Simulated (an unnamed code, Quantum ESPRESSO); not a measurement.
# Gate doping of 1T-TiS2, 1 layer, part 3 of 7

How rigid are the bands of 1T-TiS2, 1 layer under field-effect doping?

Quantum ESPRESSO 7.5; plane-wave DFT, PBE, GBRV ultrasoft pseudopotentials; geometry by the unnamed code with PAW datasets.

So far. Step 3 (Ground state: neutral sheet, no gate): The run needed 19 iterations to bring the estimated error under 1e-07 Ry.

### 6. Bands along a path: neutral sheet, no gate

A bands run reads the converged density and follows the path given under K_POINTS.

File g0.bands.in:

```
&control
  prefix = 'g0.bands'
  outdir = './out'
  pseudo_dir = './pseudo'
  calculation = 'bands'
  tefield = .true.
  dipfield = .true.
/
&system
  ibrav = 0
  nat = 3
  ntyp = 2
  ecutwfc = 40
  ecutrho = 200
  occupations = 'smearing'
  smearing = 'fd'
  degauss = 0.004
  edir = 3
  emaxpos = 0.218948
  eopreg = 0.01
  eamp = 0.0
  nbnd = 18
/
&electrons
  conv_thr = 1e-07
  mixing_beta = 0.4
  electron_maxstep = 120
  mixing_mode = 'local-TF'
/
ATOMIC_SPECIES
  S   32.0600  s_pbe_v1.4.uspp.F.UPF
  Ti  47.8670  ti_pbe_v1.4.uspp.F.UPF
CELL_PARAMETERS angstrom
  3.41701853461572 0.00000000000000 0.00000000000000
  -1.70850926730786 2.95922485617949 -0.00000000000000
  0.00000000000000 -0.00000000000000 25.11388289230000
ATOMIC_POSITIONS crystal
  S   0.666666666667 0.333333333333 0.443488688667
  Ti  0.000000000000 -0.000000000000 0.500000041072
  S   0.333333333333 0.666666666667 0.556511270261
K_POINTS crystal_b
4
  0.0000000000 0.0000000000 0.0000000000 14
  0.5000000000 0.0000000000 0.0000000000 14
  0.3333333333 0.3333333333 0.0000000000 14
  0.0000000000 0.0000000000 0.0000000000 1
```

Launch:

```bash
$ cp -r out/g0.save out/g0.bands.save
$ cp out/g0.xml out/g0.bands.xml
$ OMP_NUM_THREADS=1 mpirun -n 4 pw.x -nk 4 -in g0.bands.in > g0.bands.out
```

Output:

```text
[banner, memory and clock lines left out]
Program PWSCF v.7.5 starts

          URL

     Presently no symmetry can be used with electric field

     Atomic positions and unit cell read from directory:
     ./out/g0.bands.save/

     G-vector sticks info

     bravais-lattice index     =            0
     lattice parameter (alat)  =       6.4572  a.u.
     unit-cell volume          =    1713.7038 (a.u.)^3
     number of atoms/cell      =            3
     number of atomic types    =            2
     number of electrons       =        24.00
     number of Kohn-Sham states=           18
     kinetic-energy cutoff     =      40.0000  Ry
     charge density cutoff     =     200.0000  Ry
     Exchange-correlation=  SLA  PW   PBX  PBC
                           (   1   4   3   4   0   0   0)

     celldm(1)=   6.457229  celldm(2)=   0.000000  celldm(3)=   0.000000
     celldm(4)=   0.000000  celldm(5)=   0.000000  celldm(6)=   0.000000

     crystal axes: (cart. coord. in units of alat)
               a(1) = (   1.000000   0.000000   0.000000 )
               a(2) = (  -0.500000   0.866025  -0.000000 )
               a(3) = (   0.000000  -0.000000   7.349648 )

     reciprocal axes: (cart. coord. in units 2 pi/alat)
               b(1) = (  1.000000  0.577350  0.000000 )
               b(2) = ( -0.000000  1.154701  0.000000 )
               b(3) = ( -0.000000  0.000000  0.136061 )

     PseudoPot. # 1 for S  read from file:
     ./pseudo/s_pbe_v1.4.uspp.F.UPF
     Pseudo is Ultrasoft + core correction, Zval =  6.0
     Generated by new atomic code, or converted to UPF format
     Using radial grid of  907 points,  6 beta functions with:
                l(1) =   0
                l(2) =   0
                l(3) =   1
                l(4) =   1
                l(5) =   2
                l(6) =   2
     Q(r) pseudized with  8 coefficients,  rinner =    1.300   1.300   1.300
                                                       1.300   1.300

     PseudoPot. # 2 for Ti read from file:
     ./pseudo/ti_pbe_v1.4.uspp.F.UPF
     Pseudo is Ultrasoft + core correction, Zval = 12.0
     Generated by new atomic code, or converted to UPF format
     Using radial grid of  851 points,  6 beta functions with:
                l(1) =   0
                l(2) =   0
                l(3) =   1
                l(4) =   1
                l(5) =   2
                l(6) =   2
     Q(r) pseudized with  6 coefficients,  rinner =    1.000   1.000   1.000
                                                       1.000   1.000

     atomic species   valence    mass     pseudopotential
     S                 6.00    32.06000     S ( 1.00)
     Ti               12.00    47.86700     Ti( 1.00)

     No symmetry found

   Cartesian axes

     site n.     atom                  positions (alat units)
         1        S      tau(   1) = (   0.5000000   0.2886751   3.2594857  )
         2        Ti     tau(   2) = (   0.0000000   0.0000000   3.6748242  )
         3        S      tau(   3) = (  -0.0000000   0.5773503   4.0901619  )

     number of k points=    43  Fermi-Dirac smearing, width (Ry)=  0.0040
                       cart. coord. in units 2pi/alat
        k(    1) = (   0.0000000   0.0000000   0.0000000), wk =   0.0465116
        k(    2) = (   0.0357143   0.0206197   0.0000000), wk =   0.0465116
        k(    3) = (   0.0714286   0.0412393   0.0000000), wk =   0.0465116
        k(    4) = (   0.1071429   0.0618590   0.0000000), wk =   0.0465116
        k(    5) = (   0.1428571   0.0824786   0.0000000), wk =   0.0465116
        k(    6) = (   0.1785714   0.1030983   0.0000000), wk =   0.0465116
        k(    7) = (   0.2142857   0.1237179   0.0000000), wk =   0.0465116
        k(    8) = (   0.2500000   0.1443376   0.0000000), wk =   0.0465116
        k(    9) = (   0.2857143   0.1649572   0.0000000), wk =   0.0465116
        k(   10) = (   0.3214286   0.1855769   0.0000000), wk =   0.0465116
        k(   11) = (   0.3571429   0.2061965   0.0000000), wk =   0.0465116
        k(   12) = (   0.3928571   0.2268162   0.0000000), wk =   0.0465116
        k(   13) = (   0.4285714   0.2474358   0.0000000), wk =   0.0465116
        k(   14) = (   0.4642857   0.2680555   0.0000000), wk =   0.0465116
        k(   15) = (   0.5000000   0.2886751   0.0000000), wk =   0.0465116
        k(   16) = (   0.4880952   0.3092948   0.0000000), wk =   0.0465116
        k(   17) = (   0.4761905   0.3299144   0.0000000), wk =   0.0465116
        k(   18) = (   0.4642857   0.3505341   0.0000000), wk =   0.0465116
        k(   19) = (   0.4523810   0.3711537   0.0000000), wk =   0.0465116
        k(   20) = (   0.4404762   0.3917734   0.0000000), wk =   0.0465116
        k(   21) = (   0.4285714   0.4123930   0.0000000), wk =   0.0465116
        k(   22) = (   0.4166667   0.4330127   0.0000000), wk =   0.0465116
        k(   23) = (   0.4047619   0.4536324   0.0000000), wk =   0.0465116
        k(   24) = (   0.3928571   0.4742520   0.0000000), wk =   0.0465116
        k(   25) = (   0.3809524   0.4948717   0.0000000), wk =   0.0465116
        k(   26) = (   0.3690476   0.5154913   0.0000000), wk =   0.0465116
        k(   27) = (   0.3571429   0.5361110   0.0000000), wk =   0.0465116
        k(   28) = (   0.3452381   0.5567306   0.0000000), wk =   0.0465116
        k(   29) = (   0.3333333   0.5773503   0.0000000), wk =   0.0465116
        k(   30) = (   0.3095238   0.5361110   0.0000000), wk =   0.0465116
        k(   31) = (   0.2857143   0.4948717   0.0000000), wk =   0.0465116
        k(   32) = (   0.2619048   0.4536324   0.0000000), wk =   0.0465116
        k(   33) = (   0.2380952   0.4123930   0.0000000), wk =   0.0465116
        k(   34) = (   0.2142857   0.3711537   0.0000000), wk =   0.0465116
        k(   35) = (   0.1904762   0.3299144   0.0000000), wk =   0.0465116
        k(   36) = (   0.1666667   0.2886751   0.0000000), wk =   0.0465116
        k(   37) = (   0.1428571   0.2474358   0.0000000), wk =   0.0465116
        k(   38) = (   0.1190476   0.2061965   0.0000000), wk =   0.0465116
        k(   39) = (   0.0952381   0.1649572   0.0000000), wk =   0.0465116
        k(   40) = (   0.0714286   0.1237179   0.0000000), wk =   0.0465116
        k(   41) = (   0.0476190   0.0824786   0.0000000), wk =   0.0465116
        k(   42) = (   0.0238095   0.0412393   0.0000000), wk =   0.0465116
        k(   43) = (   0.0000000   0.0000000   0.0000000), wk =   0.0465116

     Dense  grid:    82047 G-vectors     FFT dimensions: (  30,  30, 216)

     Smooth grid:    58385 G-vectors     FFT dimensions: (  25,  25, 192)

     The potential is recalculated from file :
     ./out/g0.bands.save/charge-density

[...]
0.6847   3.5007

          k = 0.3214 0.1856 0.0000 (  7349 PWs)   bands (ev):

   -60.4226 -36.6984 -36.6405 -36.6288 -15.2689 -14.7396  -7.0184  -6.5119
    -5.9507  -5.3485  -4.0925  -4.0833  -2.4786  -1.2246  -0.9321   0.5206
     0.7210   3.6253

          k = 0.3571 0.2062 0.0000 (  7299 PWs)   bands (ev):

   -60.4215 -36.7102 -36.6382 -36.6315 -15.1139 -14.6977  -7.2701  -6.6330
    -5.8276  -5.3699  -4.2823  -4.1137  -2.5336  -1.2286  -0.9040   0.7371
     0.7621   3.5986

          k = 0.3929 0.2268 0.0000 (  7320 PWs)   bands (ev):

   -60.4206 -36.7200 -36.6362 -36.6338 -14.9794 -14.6596  -7.5219  -6.7040
    -5.6965  -5.3955  -4.4461  -4.1253  -2.5796  -1.2386  -0.8871   0.8006
     0.9414   3.5316

          k = 0.4286 0.2474 0.0000 (  7288 PWs)   bands (ev):

   -60.4199 -36.7274 -36.6355 -36.6347 -14.8766 -14.6269  -7.7274  -6.7365
    -5.6026  -5.4190  -4.5604  -4.1268  -2.6157  -1.2488  -0.8798   0.8313
     1.1073   3.4947

          k = 0.4643 0.2681 0.0000 (  7282 PWs)   bands (ev):

   -60.4194 -36.7320 -36.6365 -36.6338 -14.8138 -14.6028  -7.8598  -6.7480
    -5.5554  -5.4351  -4.6190  -4.1249  -2.6396  -1.2561  -0.8783   0.8509
     1.2144   3.5006

          k = 0.5000 0.2887 0.0000 (  7266 PWs)   bands (ev):

   -60.4193 -36.7335 -36.6369 -36.6335 -14.7931 -14.5936  -7.9055  -6.7503
    -5.5430  -5.4408  -4.6352  -4.1239  -2.6481  -1.2586  -0.8784   0.8576
     1.2513   3.5155

          k = 0.4881 0.3093 0.0000 (  7268 PWs)   bands (ev):

   -60.4193 -36.7333 -36.6373 -36.6334 -14.7907 -14.5931  -7.8991  -6.7508
    -5.5416  -5.4444  -4.6352  -4.1618  -2.6211  -1.2574  -0.8814   0.8380
     1.2474   3.5454

          k = 0.4762 0.3299 0.0000 (  7272 PWs)   bands (ev):

   -60.4192 -36.7326 -36.6387 -36.6333 -14.7836 -14.5917  -7.8802  -6.7522
    -5.5381  -5.4543  -4.6359  -4.2664  -2.5484  -1.2536  -0.8903   0.7832
     1.2359   3.6303

          k = 0.4643 0.3505 0.0000 (  7264 PWs)   bands (ev):

   -60.4192 -36.7315 -36.6408 -36.6332 -14.7721 -14.5895  -7.8489  -6.7547
    -5.5340  -5.4685  -4.6393  -4.4177  -2.4470  -1.2468  -0.9050   0.7032
     1.2163   3.7588

          k = 0.4524 0.3712 0.0000 (  7284 PWs)   bands (ev):

   -60.4190 -36.7299 -36.6438 -36.6330 -14.7564 -14.5865  -7.8053  -6.7586
    -5.5327  -5.4842  -4.6482  -4.5947  -2.3325  -1.2366  -0.9252   0.6101
     1.1883   3.9168

          k = 0.4405 0.3918 0.0000 (  7284 PWs)   bands (ev):

   -60.4189 -36.7279 -36.6475 -36.6327 -14.7371 -14.5829  -7.7498  -6.7643
    -5.5412  -5.4982  -4.7777  -4.6651  -2.2151  -1.2226  -0.9503   0.5151
     1.1515   4.0923

          k = 0.4286 0.4124 0.0000 (  7296 PWs)   bands (ev):

   -60.4188 -36.7255 -36.6519 -36.6324 -14.7149 -14.5789  -7.6828  -6.7718
    -5.5739  -5.5077  -4.9435  -4.6923  -2.1009  -1.2050  -0.9794   0.4273
     1.1057   4.2763

          k = 0.4167 0.4330 0.0000 (  7292 PWs)   bands (ev):

   -60.4186 -36.7227 -36.6567 -36.6321 -14.6906 -14.5746  -7.6047  -6.7812
    -5.6522  -5.5106  -5.0648  -4.7305  -1.9935  -1.1848  -1.0115   0.3537
     1.0506   4.4638

          k = 0.4048 0.4536 0.0000 (  7306 PWs)   bands (ev):

   -60.4185 -36.7195 -36.6620 -36.6318 -14.6652 -14.5702  -7.5161  -6.7924
    -5.7855  -5.5052  -5.1278  -4.7796  -1.8953  -1.1637  -1.0448   0.2998
     0.9866   4.5969

          k = 0.3929 0.4743 0.0000 (  7310 PWs)   bands (ev):

   -60.4183 -36.7160 -36.6676 -36.6315 -14.6398 -14.5661  -7.4178  -6.8048
    -5.9558  -5.4907  -5.1476  -4.8383  -1.8086  -1.1442  -1.0769   0.2692
     0.9141   4.7032

          k = 0.3810 0.4949 0.0000 (  7306 PWs)   bands (ev):

   -60.4182 -36.7123 -36.6733 -36.6312 -14.6155 -14.5624  -7.3105  -6.8180
    -6.1396  -5.4671  -5.1452  -4.9038  -1.7355  -1.1285  -1.1050   0.2642
     0.8341   4.7874

          k = 0.3690 0.5155 0.0000 (  7298 PWs)   bands (ev):

   -60.4180 -36.7082 -36.6790 -36.6309 -14.5938 -14.5595  -7.1955  -6.8311
    -6.3217  -5.4355  -5.1340  -4.9724  -1.6788  -1.1255  -1.1186   0.2852
     0.7483   4.8473

          k = 0.3571 0.5361 0.0000 (  7298 PWs)   bands (ev):

   -60.4179 -36.7039 -36.6846 -36.6307 -14.5762 -14.5575  -7.0743  -6.8436
    -6.4929  -5.3989  -5.1216  -5.0381  -1.6403  -1.1358  -1.1153   0.3303
     0.6586   4.8831

          k = 0.3452 0.5567 0.0000 (  7312 PWs)   bands (ev):

   -60.4179 -36.6995 -36.6899 -36.6306 -14.5642 -14.5565  -6.9513  -6.8548
    -6.6443  -5.3649  -5.1129  -5.0905  -1.6199  -1.1353  -1.1184   0.3962
     0.5676   4.8989

          k = 0.3333 0.5774 0.0000 (  7308 PWs)   bands (ev):

   -60.4178 -36.6949 -36.6949 -36.6305 -14.5601 -14.5559  -6.8659  -6.8628
    -6.7353  -5.3494  -5.1125  -5.1095  -1.6142  -1.1269  -1.1269   0.4776
     0.4782   4.9023

          k = 0.3095 0.5361 0.0000 (  7308 PWs)   bands (ev):

   -60.4180 -36.7030 -36.6853 -36.6307 -14.5729 -14.5646  -7.0162  -6.8778
    -6.5131  -5.3953  -5.1387  -5.0242  -1.6270  -1.1554  -1.1053   0.3146
     0.6666   4.9017

          k = 0.2857 0.4949 0.0000 (  7286 PWs)   bands (ev):

   -60.4183 -36.7083 -36.6756 -36.6314 -14.6268 -14.5805  -7.1191  -6.8841
    -6.2331  -5.4435  -5.2182  -4.8534  -1.6507  -1.1932  -1.0956   0.1870
     0.8487   4.9134

          k = 0.2619 0.4536 0.0000 (  7278 PWs)   bands (ev):

   -60.4189 -36.7100 -36.6660 -36.6327 -14.7240 -14.6051  -7.1148  -6.8825
    -5.9611  -5.4345  -5.3511  -4.6487  -1.6867  -1.2371  -1.0868   0.0997
     0.9762   4.7456

          k = 0.2381 0.4124 0.0000 (  7293 PWs)   bands (ev):

   -60.4198 -36.7079 -36.6567 -36.6344 -14.8609 -14.6385  -7.0050  -6.8689
    -5.7173  -5.5249  -5.3547  -4.4257  -1.7464  -1.2861  -1.0523   0.0446
     1.0107   4.5289

          k = 0.2143 0.3712 0.0000 (  7283 PWs)   bands (ev):

   -60.4209 -36.7020 -36.6481 -36.6366 -15.0292 -14.6800  -6.8353  -6.8039
    -5.7399  -5.4963  -5.2060  -4.1969  -1.8225  -1.3391  -0.9919   0.0177
     0.9394   4.3160

          k = 0.1905 0.3299 0.0000 (  7325 PWs)   bands (ev):

   -60.4222 -36.6928 -36.6418 -36.6376 -15.2176 -14.7278  -6.7730  -6.5540
    -5.9238  -5.3367  -4.9971  -3.9782  -1.8930  -1.3924  -0.9375   0.0302
     0.7825   4.0137

          k = 0.1667 0.2887 0.0000 (  7333 PWs)   bands (ev):

   -60.4236 -36.6808 -36.6433 -36.6319 -15.4139 -14.7795  -6.6757  -6.4346
    -5.9259  -5.2137  -4.7396  -3.7911  -1.9431  -1.4412  -0.9265   0.1005
     0.5830   3.6111

          k = 0.1429 0.2474 0.0000 (  7363 PWs)   bands (ev):

   -60.4252 -36.6670 -36.6463 -36.6257 -15.6064 -14.8324  -6.5718  -6.5408
    -5.6668  -5.0783  -4.4457  -3.6613  -1.9708  -1.4844  -0.9732   0.2289
     0.3943   3.2496

          k = 0.1190 0.2062 0.0000 (  7379 PWs)   bands (ev):

   -60.4266 -36.6525 -36.6494 -36.6204 -15.7853 -14.8836  -6.7607  -6.3698
    -5.4751  -4.8000  -4.1281  -3.6110  -1.9834  -1.5359  -1.0667   0.2746
     0.3910   2.9372

          k = 0.0952 0.1650 0.0000 (  7375 PWs)   bands (ev):

   -60.4280 -36.6524 -36.6385 -36.6160 -15.9423 -14.9301  -6.9367  -6.1687
    -5.4287  -4.3600  -3.8071  -3.6395  -1.9921  -1.6248  -1.1911   0.2738
     0.5559   2.6763

          k = 0.0714 0.1237 0.0000 (  7365 PWs)   bands (ev):

   -60.4292 -36.6549 -36.6261 -36.6126 -16.0709 -14.9692  -7.0831  -5.9493
    -5.4394  -3.8636  -3.7735  -3.4548  -2.0103  -1.7687  -1.3343   0.3995
     0.6984   2.4680

          k = 0.0476 0.0825 0.0000 (  7371 PWs)   bands (ev):

   -60.4301 -36.6568 -36.6165 -36.6101 -16.1661 -14.9988  -7.1921  -5.7333
    -5.4633  -3.9216  -3.3746  -3.1434  -2.0588  -1.9568  -1.4806   0.6034
     0.8023   2.3141

          k = 0.0238 0.0412 0.0000 (  7391 PWs)   bands (ev):

   -60.4307 -36.6580 -36.6103 -36.6087 -16.2245 -15.0173  -7.2591  -5.5601
    -5.4828  -4.0614  -2.9468  -2.8667  -2.1696  -2.1600  -1.5948   0.7982
     0.8621   2.2181

          k = 0.0000 0.0000 0.0000 (  7427 PWs)   bands (ev):

   -60.4309 -36.6584 -36.6082 -36.6082 -16.2442 -15.0235  -7.2817  -5.4900
    -5.4900  -4.1215  -2.7201  -2.7201  -2.2821  -2.2821  -1.6363   0.8811
     0.8811   2.1853

     XML data file, pseudopotentials, collected wavefunctions

[key lines of the parts left out:]
Dipole field         -0.0000 Ry au,
```

This step gave:

| Property | Result |
| --- | --- |
| valence top, on the run's zero | -2.720 eV |
| conduction bottom, on the run's zero | -2.648 eV |
| gap by band count | 0.07200 eV |

Band numbers count within the set of bands kept for display. Electronic bands along the path, in eV, zero at the highest filled level of the SCF mesh; v1 is the highest filled band, c1 the lowest empty one:

```csv
point,v4,v3,v2,v1,c1,c2,c3,c4
Γ,-2.77,-1.40,0.00,0.00,0.44,0.44,1.08,3.60
M,-2.82,-2.72,-1.92,-1.41,0.07,1.46,1.84,3.58
K,-4.02,-2.63,-2.39,-2.39,1.10,1.59,1.59,3.20
Γ,-2.77,-1.40,0.00,0.00,0.44,0.44,1.08,3.60
```

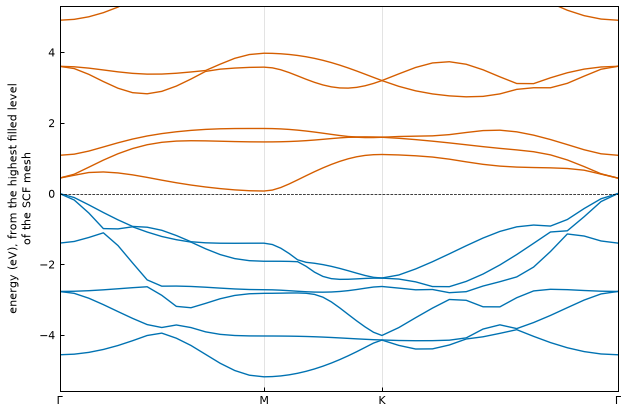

Electronic bands along the path; lines of filled and empty bands in two colours.

An edge by band count lies at the Fermi level or within reach of the smearing, so that band is partly filled.

Along this path the valence top lies at Γ and the conduction bottom at M.

[end of part 3 of 7]

[Logs are printed without paths, hosts, clocks, repeated set-up lines and the standing remarks that a program may print on its own settings, such as how far it seeks lower states.]

[Hosts, paths, dates, database ids (printed as entryN), source tags and the programs' standing remarks are cut or masked in the printed files.]

[Maps of the electrostatic potential energy from the unnamed code leave out the sawtooth potential of an applied field or a dipole correction, so their vacuum need not be flat; planar profiles and work functions include it.]
